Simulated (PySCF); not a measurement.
**BiCl (triplet): density, localisation and related maps**

```xyz
2

Bi    0.0000    0.0000   -0.3569
Cl    0.0000    0.0000    2.1331
```

Core potentials replace the inner electrons of Bi.

The calculation used PySCF 2.14.0, PBE0/def2-SVPD, non-relativistic Hamiltonian with scalar-relativistic core potentials where named, at a bond length of 2.490 Å.

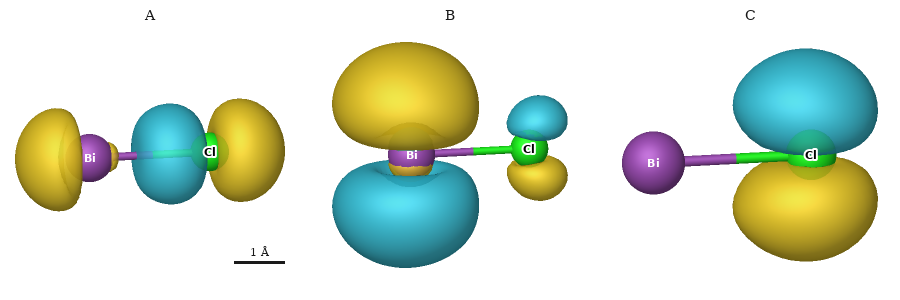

Figure 1. Three frontier β-spin orbitals, each drawn at the value that holds 80 % of its norm (yellow and cyan are the two phases), in no order; of a degenerate pair one member is drawn.

**Label each orbital by symmetry, say whether it is occupied, and order them by energy.**

Orbital A: σ, occupied in this spin, −9.61 eV; shared between the atoms (Bi 30 %, Cl 70 %).
Orbital C: π, occupied in this spin, −8.81 eV; mainly on Cl (95 %).
Orbital B: π, empty in this spin, −3.01 eV; mainly on Bi (95 %).

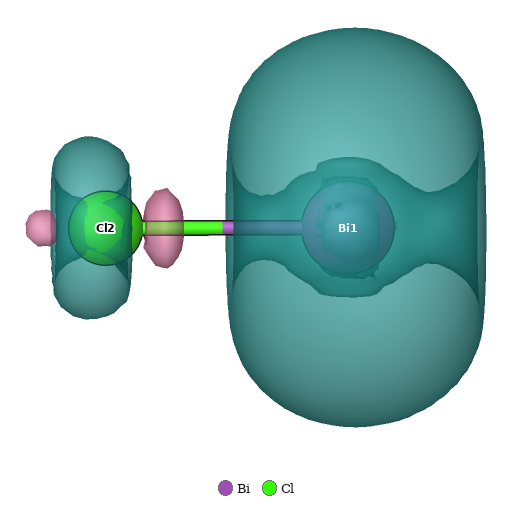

Figure 2. Isosurfaces of the spin density at +0.02 (teal) and −0.02 e/Å³ (pink), seen from one side.

**Describe the spin distribution.**

The unpaired spin (2 electrons) lies mostly on Bi1 (about 1.9) and Cl2 (about 0.1), in electrons by Hirshfeld's partition.

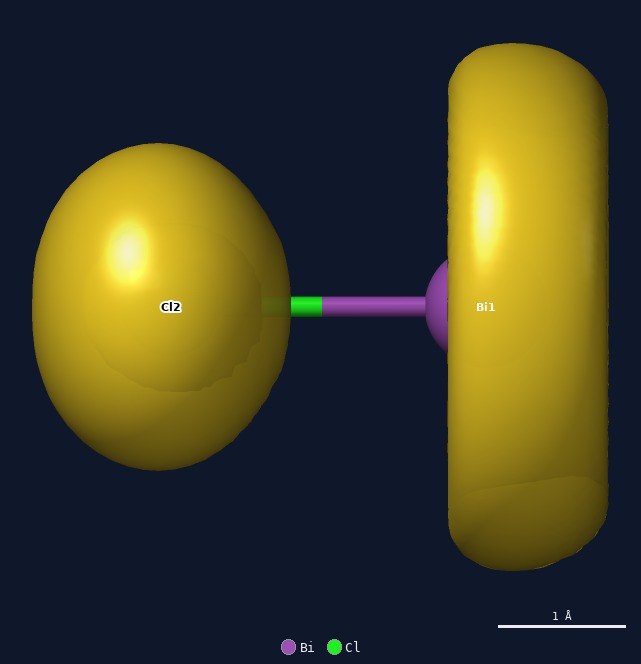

Figure 3. Isosurface of the electron localisation function at 0.75 (yellow), seen from one side. Core shells and regions of very low density are left out.

**Describe the localisation domains.**

At this value the surface marks out one region wrapped around Bi (its valence shell) and one region wrapped around Cl (its valence shell). Along the contacts the grid gives the following. Bi–Cl (2.49 Å): the ELF peaks at about 0.85 in the valence shell of Cl, 0.8 Å from its nucleus, and drops to about 0.20 between the two atoms.

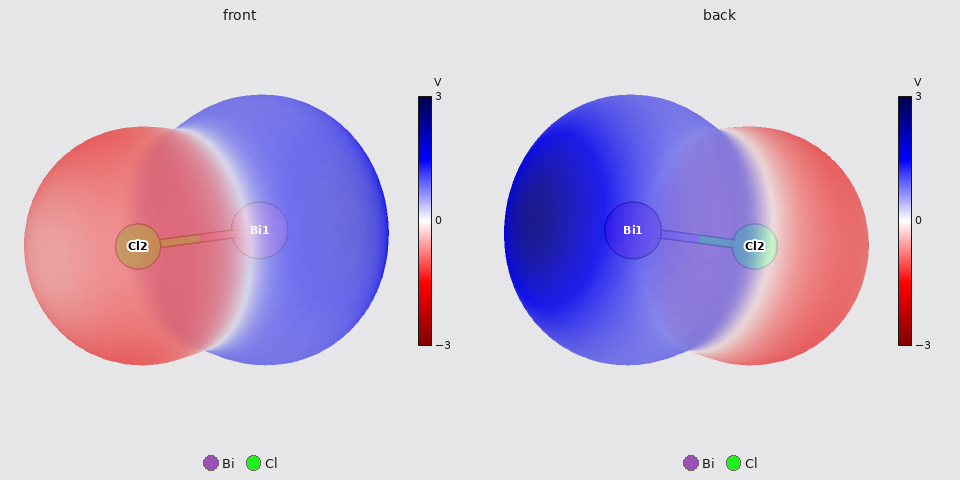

Figure 4. The molecular electrostatic potential painted on the density surface at 0.002 e/bohr³, seen from the front and from behind; red is negative and blue positive.

**Where is the surface potential most negative and most positive?**

The most negative region (about −0.9 V) lies over Cl2, the most positive (about +2.5 V) over Bi1.
